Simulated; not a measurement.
# Hf2H3: further runs on a relaxed guess, part 3 of 3

Aim: for this structure of Hf2H3, compute bands, density of states and charges, tighten the relaxation, test it by its phonons and see how the gap depends on the level of theory.

DFT PBE, scalar-relativistic, plane waves, PAW. Earlier steps stand in the parts before.

### Step 5. Zone-centre modes

The input, input.yaml:

```yaml
crystal:
  lattice:
    - [2.636815895, 1.5223663668, 2.1081539938]
    - [-2.636815895, 1.5223663668, 2.1081539938]
    - [0.0, -3.0447327335, 2.1081539938]
  atoms:
    - { symbol: Hf, position: [0.256591005, 0.256591005, 0.256591005] }
    - { symbol: Hf, position: [0.743408995, 0.743408995, 0.743408995] }
    - { symbol: H, position: [0.5, 0.238518863, 0.761481137] }
    - { symbol: H, position: [0.761481137, 0.5, 0.238518863] }
    - { symbol: H, position: [0.238518863, 0.761481137, 0.5] }
basis:
  ecutwfc: 420
kpoints:
  mp_grid: { grid: [12, 12, 12] }
hamiltonian:
  xc: pbe
scf:
  occupations: { method: fermi_dirac, width: 0.15 }
output:
  eigenvalues: true
phonons:
  method: dfpt
  eigenvectors: true
```

Started as:

```sh
> dft run input.yaml --threads 1 --pin off --max-ram 2560MiB --backend cpu --events-out ev --progress --plain --runs-dir out
```

What it wrote:

```text
Warning: RAYON_NUM_THREADS=1 ignored (pool sized by the plan → 1); use --threads N
band count auto-derived: 34 (N_el = 55.0; filled up to band 28; 33 by the electrons, moments and atoms)
Engine: dft, x86_64-unknown-linux-gnu
Pseudopotentials: kind: paw
Pseudopotential: Hf, paw, valence charge 26, recommended cutoff 420 eV (normal), Hf.paw
Pseudopotential: H, paw, valence charge 1, recommended cutoff 420 eV (normal), H.paw
Functional definition: PBE
  parameter kappa = 0.804
  parameter beta = 0.06672455060314922
  exchange = pbe_x(kappa = kappa, mu = beta*pi^2/3)
  correlation = pbe_c(beta = beta)
Crystal: 5 atoms, lattice volume = 50.775 Å³
Basis set: ecut = 420 eV, 1003 PW (Γ), exchange–correlation on 50×50×50 points (8 copies of the dense FFT grid, shifted against one another)
Bands: 34, of which v1, the nominal top of the filled ones, is band 28 counted from 1 (27 counted from 0)
Symmetry: 6 space group operations
k-points: 868 of 1728 (irreducible under 1 space group operation, time reversal used)
Non-local potential: Hf, projectors of the file, l = 0: 3, l = 1: 2, l = 2: 2, l = 3: 3
Non-local potential: H, projectors of the file, l = 0: 2, l = 1: 1
PAW form: soft (Blöchl's): semilocal exchange-correlation on the pseudo side does not see the compensation charge
PAW one-centre angular grid: Hf, 590 points (default); XC on 64 Gauss nodes
PAW one-centre angular grid: H, 110 points (default); XC on 64 Gauss nodes
Initial density: superposition of atomic densities (neutral atoms: chi_scale 0, normalization atom), corrected by the library's trained network
Initial wavefunctions: pseudopotential atomic-orbital guess
Functional: x = pbe(κ = 0.804, μ = 0.2195149727645171), c = pbe(β = 0.06672455060314922)
SCF iter   1: F=—  HF=-31491.957478 eV  |F-HF|=—  |Δ(HF+E_count)|=         —  Δρ=3.88e-3  dr2=9.79e-3  ethr=1.77e-3  ⟨swp⟩=4.3  Hψ=94099  notcnv=0
preconditioner: auto → Kerker (q_TF=auto, 2.765 Å⁻¹)  [metal: Δε(μ)=0.007 eV  Ē_g=17.809 eV  σ=0.150 eV  W_gap=0.01  n_scr=18 (ndim 8)  ℏωp=37.2 eV  f_vac=0.000  D(μ)=1.78/eV (n_scr^D=18)]
SCF iter   2: F=—  HF=-31491.957235 eV  |F-HF|=—  |Δ(HF+E_count)|=   2.43e-4  Δρ=2.60e-3  dr2=4.74e-3  ethr=1.78e-5  ⟨swp⟩=2.0  Hψ=40196  notcnv=0
SCF iter   3: F=—  HF=-31491.956349 eV  |F-HF|=—  |Δ(HF+E_count)|=   8.85e-4  Δρ=4.07e-4  dr2=9.33e-5  ethr=8.62e-6  ⟨swp⟩=2.0  Hψ=34442  notcnv=0
SCF iter   4: F=—  HF=-31491.956357 eV  |F-HF|=—  |Δ(HF+E_count)|=   7.75e-6  Δρ=3.15e-4  dr2=3.92e-5  ethr=1.70e-7  ⟨swp⟩=2.1  Hψ=54012  notcnv=0
SCF iter   5: F=—  HF=-31491.956347 eV  |F-HF|=—  |Δ(HF+E_count)|=   9.75e-6  Δρ=6.19e-5  dr2=2.42e-6  ethr=7.14e-8  ⟨swp⟩=2.0  Hψ=51005  notcnv=0
SCF iter   6: F=—  HF=-31491.956346 eV  |F-HF|=—  |Δ(HF+E_count)|=   1.67e-6  Δρ=2.59e-5  dr2=3.80e-7  ethr=4.40e-9  ⟨swp⟩=2.0  Hψ=47249  notcnv=0
SCF iter   7: F=—  HF=-31491.956346 eV  |F-HF|=—  |Δ(HF+E_count)|=   5.89e-8  Δρ=8.51e-6  dr2=3.75e-8  ethr=6.90e-10  ⟨swp⟩=2.0  Hψ=53572  notcnv=0
SCF iter   8: F=—  HF=-31491.956346 eV  |F-HF|=—  |Δ(HF+E_count)|=   3.00e-9  Δρ=2.02e-6  dr2=2.28e-9  ethr=6.81e-11  ⟨swp⟩=2.0  Hψ=52975  notcnv=0
SCF iter   9: F=—  HF=-31491.956346 eV  |F-HF|=—  |Δ(HF+E_count)|=  5.68e-10  Δρ=4.67e-7  dr2=1.18e-10  ethr=4.15e-12  ⟨swp⟩=2.8  Hψ=52211  notcnv=0
SCF iter  10: F=-31491.956346 eV  HF=-31491.956346 eV  |F-HF|=7.28e-12  |Δ(HF+E_count)|=  2.91e-11  Δρ=1.17e-7  dr2=6.26e-12  ethr=1.00e-12  ⟨swp⟩=5.7  Hψ=165977  notcnv=0
SCF 1 converged in 10 iterations: F = -31491.956346 eV  dr2 = 6.26e-12
DFPT response loops at Γ: preconditioner auto → Kerker (q_TF=auto, 2.765 Å⁻¹) (partly filled bands, converged f_vac=0.000); β = 1.00, the filter's whole step (`scf.mixing.beta` (0.50) is not read by the response loops under this deck's `scf.mixing.preconditioner`; to damp them name `kerker` or `kerker_dos`, under which they read `scf.mixing.beta`, and type it under 1.00, their step now; both keys bind the ground state too); Broyden in place of MSR1
the response loops of the zone centre start from zero, take more passes and end by a threshold: the memory limit or budget leaves too little room for the subspace of the ground state's own states beside the solves, or none could be made (phonons.method)
```

It took 52 min on 1 thread of Intel Xeon at 2.50GHz (Skylake/Cascade Lake), shared host.

It was stopped at the time limit.

### Step 6. Level of theory: r2SCAN

The input, input.yaml:

```yaml
crystal:
  lattice:
    - [2.6358480802, 1.5218075986, 2.1072157643]
    - [-2.6358480802, 1.5218075986, 2.1072157643]
    - [0.0, -3.0436151972, 2.1072157643]
  atoms:
    - { symbol: Hf, position: [0.2569217788, 0.2569217788, 0.2569217788] }
    - { symbol: Hf, position: [0.7430782212, 0.7430782212, 0.7430782212] }
    - { symbol: H, position: [0.5, 0.2381323779, 0.7618676221] }
    - { symbol: H, position: [0.7618676221, 0.5, 0.2381323779] }
    - { symbol: H, position: [0.2381323779, 0.7618676221, 0.5] }
basis:
  ecutwfc: 500
kpoints:
  mp_grid: { grid: [12, 12, 12] }
  band_path:
    path:
      - [[0.0, 0.0, 0.0], [0.5, 0.0, 0.0], [0.5, -0.5, 0.5], [0.48622288, -0.51377712, 0.48622288]]
      - [[0.48622288, 0.48622288, 0.48622288], [0.0, 0.0, 0.0], [0.5, -0.5, 0.0]]
    npoints: 14
hamiltonian:
  xc: r2scan
scf:
  occupations: { method: gaussian, width: 0.1 }
  n_extra_bands: 12
output:
  forces: true
  stress: true
  eigenvalues: true
  populations: true
  dos: { projected: true, de: 0.02, nscf_kmesh: { grid: [15, 15, 15] } }
  bader: true
  write_density: true
  write_potential: true
  elf: true
  volumetric_format: npy
```

Started as:

```sh
> dft run input.yaml --threads 1 --pin off --max-ram 2560MiB --backend cpu --events-out ev --progress --plain --runs-dir out
```

What it wrote:

```text
Warning: RAYON_NUM_THREADS=1 ignored (pool sized by the plan → 1); use --threads N
scf.n_extra_bands = 12 over 28 filled bands (N_el = 55.0): the run solves 40 bands
Engine: dft, x86_64-unknown-linux-gnu
Pseudopotentials: kind: paw
Pseudopotential: Hf, paw, valence charge 26, recommended cutoff 500 eV (meta_gga), Hf.paw
Pseudopotential: H, paw, valence charge 1, recommended cutoff 500 eV (meta_gga), H.paw
Functional definition: r2SCAN
  parameter k0 = 0.174
  parameter k1 = 0.065
  parameter a1 = 4.9479
  exchange = r2scan_x(k0 = k0, k1 = k1, a1 = a1)
  correlation = r2scan_c
Crystal: 5 atoms, lattice volume = 50.715 Å³
Basis set: ecut = 500 eV, 1309 PW (Γ), exchange–correlation on 108×108×108 points (64 copies of the dense FFT grid, shifted against one another)
Bands: 40, of which v1, the nominal top of the filled ones, is band 28 counted from 1 (27 counted from 0)
Symmetry: 6 space group operations
Space group: R32 (ITA 155), of the structure as read, at distance tolerance 3.7e-5 Å
k-points: 189 of 1728 (time reversal used)
Non-local potential: Hf, projectors of the file, l = 0: 3, l = 1: 2, l = 2: 2, l = 3: 3
Non-local potential: H, projectors of the file, l = 0: 2, l = 1: 1
PAW form: soft (Blöchl's): semilocal exchange-correlation on the pseudo side does not see the compensation charge
PAW frozen core: Hf, regenerated for the run's functional (the file was generated under x = pbe(κ = 0.804, μ = 0.2195149727645171), c = pbe(β = 0.06672455060314922))
PAW one-centre angular grid: Hf, 974 points (default); XC on 160 Gauss nodes
PAW one-centre angular grid: H, 302 points (default); XC on 160 Gauss nodes
Initial density: superposition of atomic densities (neutral atoms: chi_scale 0, normalization atom), corrected by the library's trained network
Initial wavefunctions: pseudopotential atomic-orbital guess
Functional: x = r2scan, c = r2scan; τ floored in thin density (d = 2e-4 eV/Å³)
SCF iter   1: F=—  HF=-31515.701263 eV  |F-HF|=—  |Δ(HF+E_count)|=         —  Δρ=8.61e-3  dr2=3.06e-2  dr2_τ=6.35e-2  ethr=1.77e-3  ⟨swp⟩=5.0  Hψ=25509  notcnv=0  defer=305
preconditioner: auto → Kerker (q_TF=auto, 2.765 Å⁻¹)  [metal: Δε(μ)=0.009 eV  Ē_g=21.768 eV  σ=0.100 eV  W_gap=0.05  n_scr=18 (ndim 8)  ℏωp=37.2 eV  f_vac=0.000  D(μ)=1.73/eV (n_scr^D=18)]
SCF iter   2: F=—  HF=-31515.721715 eV  |F-HF|=—  |Δ(HF+E_count)|=   2.05e-2  Δρ=3.81e-3  dr2=8.95e-3  dr2_τ=1.61e-3  ethr=5.56e-5  ⟨swp⟩=2.0  Hψ=15589  notcnv=0  defer=1043
SCF iter   3: F=—  HF=-31515.720070 eV  |F-HF|=—  |Δ(HF+E_count)|=   1.64e-3  Δρ=3.21e-3  dr2=6.13e-3  dr2_τ=2.09e-4  ethr=1.63e-5  ⟨swp⟩=2.0  Hψ=9163  notcnv=0  defer=1043
SCF iter   4: F=—  HF=-31515.720011 eV  |F-HF|=—  |Δ(HF+E_count)|=   5.91e-5  Δρ=7.12e-4  dr2=2.42e-4  dr2_τ=1.21e-5  ethr=1.11e-5  ⟨swp⟩=2.0  Hψ=10491  notcnv=0  defer=1043
SCF iter   5: F=—  HF=-31515.720061 eV  |F-HF|=—  |Δ(HF+E_count)|=   5.02e-5  Δρ=2.75e-4  dr2=5.93e-5  dr2_τ=2.12e-6  ethr=4.39e-7  ⟨swp⟩=2.0  Hψ=7577  notcnv=0  defer=1043
SCF iter   6: F=—  HF=-31515.720062 eV  |F-HF|=—  |Δ(HF+E_count)|=   5.03e-7  Δρ=5.88e-5  dr2=1.12e-6  dr2_τ=1.80e-7  ethr=1.08e-7  ⟨swp⟩=2.6  Hψ=11204  notcnv=0  defer=1043
SCF iter   7: F=—  HF=-31515.720063 eV  |F-HF|=—  |Δ(HF+E_count)|=   7.43e-7  Δρ=2.96e-5  dr2=3.06e-7  dr2_τ=6.75e-9  ethr=2.03e-9  ⟨swp⟩=2.0  Hψ=11716  notcnv=0  defer=1043
SCF iter   8: F=-31515.720063 eV  HF=-31515.720063 eV  |F-HF|=1.16e-8  |Δ(HF+E_count)|=   1.51e-7  Δρ=9.98e-6  dr2=3.90e-8  dr2_τ=1.99e-9  ethr=1.82e-10  ⟨swp⟩=12.3  Hψ=52672  notcnv=0
SCF 1 converged in 8 iterations: F = -31515.720063 eV  dr2 = 3.90e-8
NSCF: frozen V_eff on 72 k-points
NSCF: frozen V_eff on 344 k-points
SCF converged after 8 iterations
Free energy (F): -31515.720063 eV
Harris-Foulkes:  -31515.720063 eV  (|F-HF|=1.16e-8)
Internal energy: -31515.711402 eV  (E = F + TS)
E sigma→0 (E₀):  -31515.715732 eV
Entropy (-TS):   -0.008661 eV (-1.732 meV/atom)
Fermi energy:    18.148604 eV
--- Per-component energies (eV) ---
  E_band       = -22.000487
  E_kinetic    = 891.201490
  E_local      = -10563.758736  (includes V_loc(G=0)·N_el)
  E_nonlocal   = -2493.778401
  E_hartree    = 4947.907095
  E_xc         = -594.855047
  E_vxc        = -626.420632  (∫ρ·V_xc dr)
  E_paw        = -13904.249966  (= ΣΔE_a)
  E_vpaw       = 2844.071835  (= ΣTr[D̂ρ^β])
  E_aug_tail   = -0.001337  (compensation charges beyond the density's cutoff)
  E_vtau       = 30.876152  (kinetic-family band-sum trace: ∫τ·v_τ [+ j·A + Jᵃ·Aᵃ] dr)
  E_ewald      = -9798.819544
  E_core_change = 0.643044  (= ΣΔE_core)
  E_smearing   = -0.008661  (= −TS)
  E_closure    = -0.000000  (closes the sum)
  Σ components = -31515.720063   (vs F -31515.720063, Δ=0.00e0)
--- Forces (eV/Å), atoms counted from 1 ---
  atom   1  Hf     0.00000000    -0.00000000     0.06372283
  atom   2  Hf     0.00000000     0.00000000    -0.06372283
  atom   3  H      0.00265043    -0.00459068     0.00000000
  atom   4  H      0.00265043     0.00459068    -0.00000000
  atom   5  H     -0.00530087    -0.00000000     0.00000000
  max |Σ_I F_I| component: 5.29e-17 eV/Å
--- Stress (GPa, compression-positive) ---
       -2.186928       0.000000       0.000000
        0.000000      -2.186928      -0.000000
        0.000000      -0.000000      -2.114395
  P = ⅓ Tr σ = -2.1628 GPa (-21.628 kbar)
--- Band table (eV; the first three rows and the last of 189) ---
  k-point 0: bands = ["-45.5384", "-45.4577", "-13.7720", "-13.7075", "-13.7075", "-13.2990", "-13.2990", "-13.2744", "5.9797", "5.9997", "5.9997", "6.0275", "6.0397", "6.0397", "6.0542", "6.0744", "6.0744", "6.0812", "6.0868", "6.0868", "6.1040", "6.1258", "7.3667", "11.8502", "11.8502", "18.8234", "19.0885", "19.0885", "20.2522", "20.2522", "22.0573", "22.6276", "22.6276", "23.6893", "23.6893", "24.1341", "26.8411", "27.6016", "27.6016", "28.6699"]
  k-point 1: bands = ["-45.5369", "-45.4588", "-13.7672", "-13.7076", "-13.6983", "-13.3125", "-13.3053", "-13.2842", "5.9845", "5.9984", "6.0037", "6.0287", "6.0397", "6.0405", "6.0548", "6.0731", "6.0740", "6.0803", "6.0853", "6.0861", "6.1029", "6.1240", "7.4652", "11.7410", "12.0301", "18.7724", "19.0011", "19.1115", "19.8457", "20.4162", "21.6589", "22.2066", "22.4955", "23.6864", "24.2079", "24.5527", "27.0516", "27.6385", "27.8980", "29.1714"]
  k-point 2: bands = ["-45.5325", "-45.4622", "-13.7561", "-13.6985", "-13.6765", "-13.3542", "-13.3238", "-13.3081", "5.9930", "6.0027", "6.0101", "6.0322", "6.0399", "6.0428", "6.0567", "6.0691", "6.0730", "6.0781", "6.0810", "6.0841", "6.0998", "6.1189", "7.7543", "11.6695", "12.2771", "18.5354", "18.8041", "19.2281", "19.3156", "20.3874", "20.9796", "21.5735", "22.2185", "23.4030", "25.2092", "25.5123", "27.6163", "28.0806", "28.5180", "30.1042"]
  k-point 188: bands = ["-45.4905", "-45.4883", "-13.7218", "-13.6584", "-13.6584", "-13.5533", "-13.5533", "-13.5218", "6.0353", "6.0380", "6.0380", "6.0522", "6.0522", "6.0594", "6.0629", "6.0629", "6.0668", "6.0668", "6.0694", "6.0790", "6.0795", "6.0837", "11.8523", "11.8523", "12.4251", "16.8088", "16.8088", "16.8809", "21.9357", "22.1037", "22.5482", "22.5482", "22.6184", "22.6184", "25.0575", "25.6168", "25.6168", "27.7037", "27.7037", "28.1458"]
--- Löwdin populations: 5 sites ---
  site symbol       q [e]
     0     Hf     25.7271
     1     Hf     25.7271
     2      H      1.1343
     3      H      1.1343
     4      H      1.1343
  spilling = 0.002601 (of n_electrons = 55.000000)
--- Bader charges: 5 sites ---
  site symbol  charge [e]  shift [e]
     0     Hf      1.1141     0.0003
     1     Hf      1.1142     0.0003
     2      H     -0.7428     0.0002
     3      H     -0.7428     0.0002
     4      H     -0.7427     0.0002
  estimated error of the sums over rays = 4.7e-4 e
```

It took 7.2 min on 1 thread of Intel Xeon at 2.50GHz (Skylake/Cascade Lake), shared host; peak memory 0.84 GiB.

Site by site:

| atom | Löwdin electrons | Bader charge (e) | Bader volume (Å³) |
| --- | --- | --- | --- |
| Hf1 | 25.73 | +1.11 | 16.7 |
| Hf2 | 25.73 | +1.11 | 16.7 |
| H3 | 1.13 | -0.74 | 5.8 |
| H4 | 1.13 | -0.74 | 5.8 |
| H5 | 1.13 | -0.74 | 5.8 |

From bands.tsv, the levels nearest the Fermi level at the path's corners, in eV from the Fermi level:

```
point  band 25  band 26  band 27  band 28  band 29  band 30  band 31  band 32
    Γ    -6.30     0.68     0.94     0.94     2.10     2.10     3.91     4.48
    L    -5.00    -1.35     0.38     0.71     0.80     0.86     2.75     3.17
    T    -5.72    -1.34    -1.34    -1.27     3.79     3.96     4.40     4.40
   P0    -5.74    -1.35    -1.32    -1.29     3.81     3.99     4.38     4.41
   P2    -5.74    -1.35    -1.32    -1.29     3.81     3.99     4.38     4.41
    Γ    -6.30     0.68     0.94     0.94     2.10     2.10     3.91     4.48
    F    -5.80    -2.02    -1.13    -0.44     2.73     3.29     3.73     4.14
```

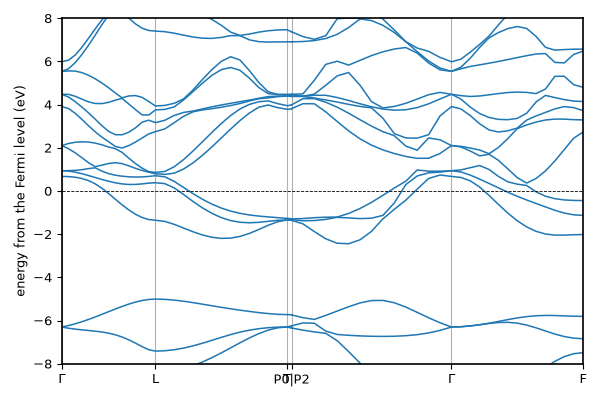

Bands along the path. Deeper bands lie below the window drawn.

States per cell in windows of 1 eV, from dos.tsv and pdos.tsv (zero at the Fermi level):

| from | to | total | Hf 6s | Hf 5d | H 1s |
| --- | --- | --- | --- | --- | --- |
| -8 | -7 | 0.94 | 0.13 | 0.26 | 0.49 |
| -7 | -6 | 1.93 | 0.10 | 0.81 | 0.94 |
| -6 | -5 | 1.96 | 0.01 | 0.91 | 0.99 |
| -5 | -4 | 0.01 | 0.00 | 0.00 | 0.00 |
| -4 | -3 | 0.00 | 0.00 | 0.00 | 0.00 |
| -3 | -2 | 0.54 | 0.09 | 0.39 | 0.05 |
| -2 | -1 | 2.12 | 0.21 | 1.74 | 0.10 |
| -1 | 0 | 2.33 | 0.10 | 2.09 | 0.07 |
| 0 | 1 | 1.20 | 0.06 | 1.06 | 0.04 |
| 1 | 2 | 1.42 | 0.06 | 1.23 | 0.07 |
| 2 | 3 | 1.87 | 0.08 | 1.64 | 0.08 |
| 3 | 4 | 3.23 | 0.23 | 2.76 | 0.10 |
| 4 | 5 | 2.85 | 0.18 | 2.38 | 0.12 |
| 5 | 6 | 1.41 | 0.15 | 0.95 | 0.16 |

A further 45 or so states lie below the table's range.

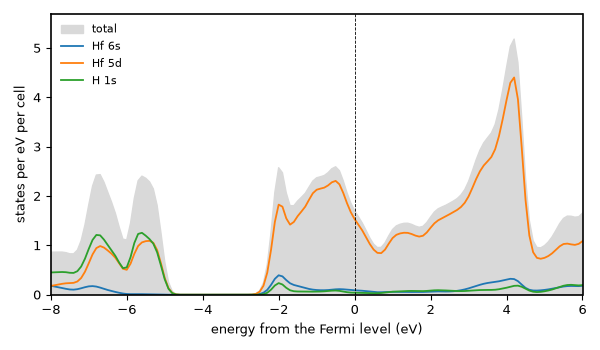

Total and projected density of states, smoothed over about 0.40 eV.

The maps below are laid out on this run's own conventional cell (a, b, c = 5.272, 5.272, 6.322 Å).

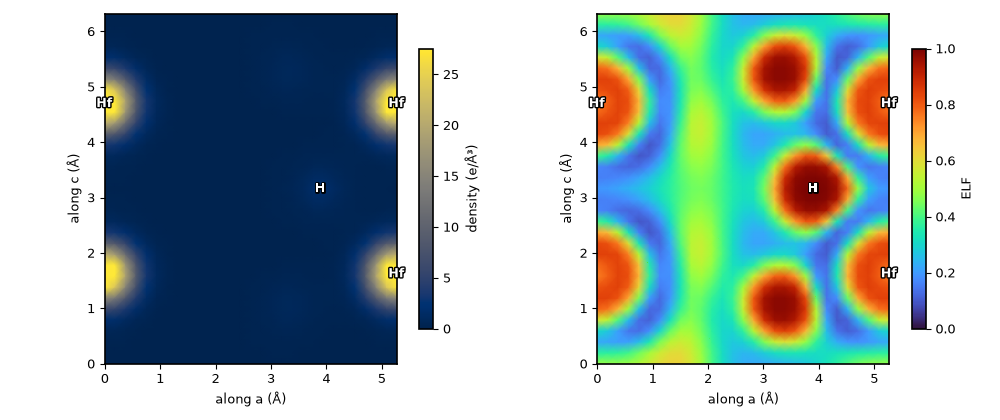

Density (left) and ELF (right) in a lattice plane of the grid's cell (edges 5.27 and 6.32 Å, at 0.000 of the third edge), which holds Hf and H. Only atoms in the plane are labelled; the density scale stops at 27.53 e/Å³. Both are smooth fields of the valence electrons: close to the nuclei they are not physical.

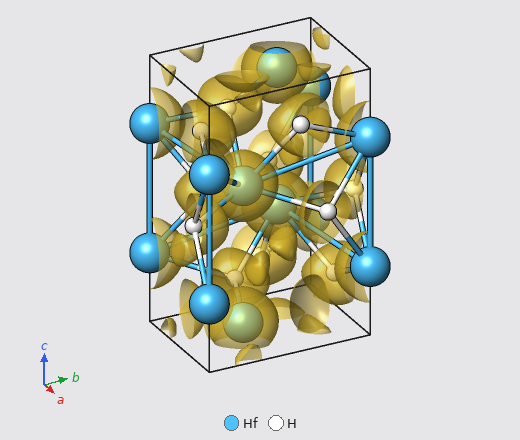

Surface of ELF = 0.56, drawn in one cell.

The highest ELF values outside the cores: 1.00 at H; 0.62 between the atoms, 1.9 Å from H; 0.48 on the Hf–Hf line, 1.6 Å from Hf.

### Step 7. The levels side by side

| level | gap (eV) | pressure (GPa) | CPU time | against the first |
| --- | --- | --- | --- | --- |
| PBE | 0.00 | 0.0 | 4.4 min | × 1 |
| r2SCAN | 0.00 | -2.2 | 7.1 min | × 1.6 |

All at the geometry relaxed with the first.

### Step 8. Outcome

The summary covers parts 1 to 3.

| quantity | value |
| --- | --- |
| gap | none (metal) |
| states at the Fermi level | 1.79 per eV per cell |
| Bader charges | Hf +1.06, H -0.70 e |
| gap (r2SCAN) | none (metal) |
| states at the Fermi level (r2SCAN) | 1.66 per eV per cell |
| Bader charges (r2SCAN) | Hf +1.11, H -0.74 e |

In words: It comes out metallic. Of the projected weight within 0.25 eV of the Fermi level, the largest part is Hf 5d (92 %). Bader charges reach 1.1 e, so charge transfer in this metal is strong. All levels find a metal. At this fixed cell r2SCAN gives -2.2 GPa, so it would relax to a smaller volume. These runs have no spin-orbit coupling; with Hf it would split and shift bands.
